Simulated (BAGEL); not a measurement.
# FH3NOSi (SMILES N[Si](O)F): UHF/cc-pVDZ (density fitting with qzvpp-jkfit)

Aim: the vertical doublet–quartet gap of FH3NOSi at UHF/cc-pVDZ (density fitting with qzvpp-jkfit), from 2 runs. 

The calculation is run with BAGEL 1.2.2.

## 1. The system as given

FH3NOSi has 7 atoms, charge 0, and is taken as a doublet. SMILES: `N[Si](O)F`. The coordinates come from a PBE0-D4/def2-TZVP relaxation.

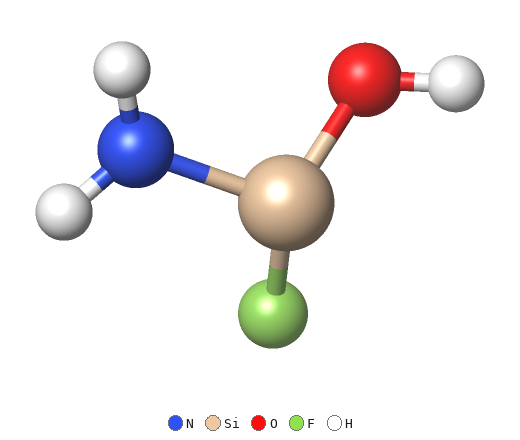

Viewed from a chosen angle; nitrogen blue, silicon light orange, oxygen red, fluorine green, hydrogen white.

## 2. The energy at UHF/cc-pVDZ (density fitting with qzvpp-jkfit)

File calc.json:

```json
{ "bagel" : [

{
  "title" : "molecule",
  "basis" : "cc-pvdz.json",
  "df_basis" : "qzvpp-jkfit",
  "angstrom" : true,
  "geometry" : [
    { "atom" : "N", "xyz" : [   -0.466100,    1.085300,   -0.071800 ] },
    { "atom" : "Si", "xyz" : [    0.030000,   -0.446900,    0.480400 ] },
    { "atom" : "O", "xyz" : [    1.137400,   -0.972600,   -0.610500 ] },
    { "atom" : "F", "xyz" : [   -1.291300,   -1.355100,    0.497600 ] },
    { "atom" : "H", "xyz" : [    0.224000,    1.777900,   -0.314600 ] },
    { "atom" : "H", "xyz" : [   -1.310200,    1.502200,    0.286400 ] },
    { "atom" : "H", "xyz" : [    1.737400,   -1.658800,   -0.313200 ] }
  ]
},
{ "title" : "uhf", "nopen" : 1 },
{ "title" : "print", "file" : "orbitals.molden", "orbitals" : true }

]}
```

The basis set cc-pVDZ is read from a file made from the Basis Set Exchange's data (not shown).

On the command line:

```sh
BAGEL_NUM_THREADS=1 BAGEL calc.json > calc.out
```

The program printed:

```text
* using 1 threads per process

  ===============================================================
  ===============================================================

  *** Geometry ***

  { "atom" : "N", "xyz" : [     -0.880801,      2.050920,     -0.135682 ] },
  { "atom" : "Si", "xyz" : [      0.056692,     -0.844519,      0.907824 ] },
  { "atom" : "O", "xyz" : [      2.149374,     -1.837948,     -1.153678 ] },
  { "atom" : "F", "xyz" : [     -2.440203,     -2.560768,      0.940328 ] },
  { "atom" : "H", "xyz" : [      0.423299,      3.359744,     -0.594508 ] },
  { "atom" : "H", "xyz" : [     -2.475919,      2.838747,      0.541218 ] },
  { "atom" : "H", "xyz" : [      3.283210,     -3.134678,     -0.591862 ] },

  Number of auxiliary basis functions:      413

  Since a DF basis is specified, we compute 2- and 3-index integrals:
    o Being stored without compression. Storage requirement is 0.019 GB

  Number of basis functions:       75
  Number of electrons      :       41

    * METHOD: MOLECULE                             0.17

  *** Open-shell HF ***

  === Nuclear Repulsion ===
   176.1400777151

      * DIIS with orbital gradients will be used.

  === UHF iteration (cc-pvdz.json) ===
      0       -519.14005335          0.04577688           0.08
      1       -519.39200318          0.03075892           0.08
      2       -519.47842867          0.01768553           0.08
      3       -519.52636915          0.00122262           0.08
      4       -519.52708475          0.00051231           0.08
      5       -519.52718961          0.00015692           0.08
      6       -519.52721389          0.00005697           0.07
      7       -519.52722002          0.00002288           0.08
      8       -519.52722122          0.00001143           0.08
      9       -519.52722154          0.00000478           0.08
     10       -519.52722161          0.00000178           0.08
     11       -519.52722162          0.00000091           0.08
     12       -519.52722163          0.00000046           0.08
     13       -519.52722163          0.00000020           0.08
     14       -519.52722163          0.00000008           0.08
     15       -519.52722163          0.00000004           0.08
     16       -519.52722163          0.00000002           0.08
     17       -519.52722163          0.00000001           0.08
    * SCF iteration converged.

    * S^2 (UHF) is 0.7547

    * Permanent dipole moment:
           (   -0.655702,    -0.530566,    -0.521178) a.u.

    * METHOD: UHF                                  1.52

    * METHOD: PRINT                                0.01

  ===============================================================
```

It took 1.9 s on 1 thread of Intel Xeon 6975P-C (Granite Rapids), shared host; peak memory 0.093 GiB.

## 3. The quartet at the same level

File input.json:

```json
{ "bagel" : [

{
  "title" : "molecule",
  "basis" : "cc-pvdz.json",
  "df_basis" : "qzvpp-jkfit",
  "angstrom" : true,
  "geometry" : [
    { "atom" : "N", "xyz" : [      -0.466100,       1.085300,      -0.071800 ] },
    { "atom" : "Si", "xyz" : [       0.030000,      -0.446900,       0.480400 ] },
    { "atom" : "O", "xyz" : [       1.137400,      -0.972600,      -0.610500 ] },
    { "atom" : "F", "xyz" : [      -1.291300,      -1.355100,       0.497600 ] },
    { "atom" : "H", "xyz" : [       0.224000,       1.777900,      -0.314600 ] },
    { "atom" : "H", "xyz" : [      -1.310200,       1.502200,       0.286400 ] },
    { "atom" : "H", "xyz" : [       1.737400,      -1.658800,      -0.313200 ] }
  ]
},

{
  "title" : "uhf",
  "nopen" : 3
},

{
  "title" : "print",
  "file" : "orbitals.molden",
  "orbitals" : true
}

]}
```

The basis set cc-pVDZ is read from a file made from the Basis Set Exchange's data (not shown).

On the command line:

```sh
BAGEL_NUM_THREADS=1 BAGEL input.json > input.out
```

The program printed:

```text
* using 1 threads per process

  ===============================================================
  ===============================================================

  *** Geometry ***

  { "atom" : "N", "xyz" : [     -0.880801,      2.050920,     -0.135682 ] },
  { "atom" : "Si", "xyz" : [      0.056692,     -0.844519,      0.907824 ] },
  { "atom" : "O", "xyz" : [      2.149374,     -1.837948,     -1.153678 ] },
  { "atom" : "F", "xyz" : [     -2.440203,     -2.560768,      0.940328 ] },
  { "atom" : "H", "xyz" : [      0.423299,      3.359744,     -0.594508 ] },
  { "atom" : "H", "xyz" : [     -2.475919,      2.838747,      0.541218 ] },
  { "atom" : "H", "xyz" : [      3.283210,     -3.134678,     -0.591862 ] },

  Number of auxiliary basis functions:      413

  Since a DF basis is specified, we compute 2- and 3-index integrals:
    o Being stored without compression. Storage requirement is 0.019 GB

  Number of basis functions:       75
  Number of electrons      :       41

    * METHOD: MOLECULE                             0.15

  *** Open-shell HF ***

  === Nuclear Repulsion ===
   176.1400777151

      * DIIS with orbital gradients will be used.

  === UHF iteration (cc-pvdz.json) ===
      0       -518.96710809          0.03678645           0.08
      1       -519.16304972          0.02655879           0.07
      2       -519.23068232          0.01602541           0.07
      3       -519.27351422          0.00132794           0.07
      4       -519.27468413          0.00054842           0.07
      5       -519.27489909          0.00022992           0.08
      6       -519.27496271          0.00010823           0.08
      7       -519.27497554          0.00006097           0.08
      8       -519.27497952          0.00002808           0.07
      9       -519.27498053          0.00001499           0.08
     10       -519.27498074          0.00000815           0.10
     11       -519.27498081          0.00000403           0.10
     12       -519.27498083          0.00000228           0.10
     13       -519.27498083          0.00000134           0.08
     14       -519.27498084          0.00000093           0.08
     15       -519.27498084          0.00000076           0.07
     16       -519.27498084          0.00000058           0.08
     17       -519.27498084          0.00000042           0.08
     18       -519.27498084          0.00000021           0.08
     19       -519.27498084          0.00000012           0.08
     20       -519.27498084          0.00000007           0.07
     21       -519.27498084          0.00000004           0.07
     22       -519.27498084          0.00000002           0.07
     23       -519.27498084          0.00000001           0.07
     24       -519.27498084          0.00000001           0.08
    * SCF iteration converged.

    * S^2 (UHF) is 3.7596

    * Permanent dipole moment:
           (   -0.947586,     0.782805,    -0.463281) a.u.

    * METHOD: UHF                                  2.07

    * METHOD: PRINT                                0.01

  ===============================================================
```

Wall time 2.4 s (1 thread of Intel Xeon 6975P-C (Granite Rapids), shared host); peak memory 0.093 GiB.

## 4. Summary of results

At UHF/cc-pVDZ (density fitting with qzvpp-jkfit):

| quantity | value |
| --- | --- |
| doublet: total energy | -519.52722 Eh |
| doublet: dipole moment | 2.52 D |
| doublet: ⟨S²⟩ | 0.755 |
| quartet: total energy | -519.27498 Eh |
| quartet: dipole moment | 3.34 D |
| quartet: ⟨S²⟩ | 3.760 |
| vertical energy of the quartet above the doublet | 6.864 eV |

At this shape the quartet lies 6.86 eV (158 kcal/mol) above the doublet.
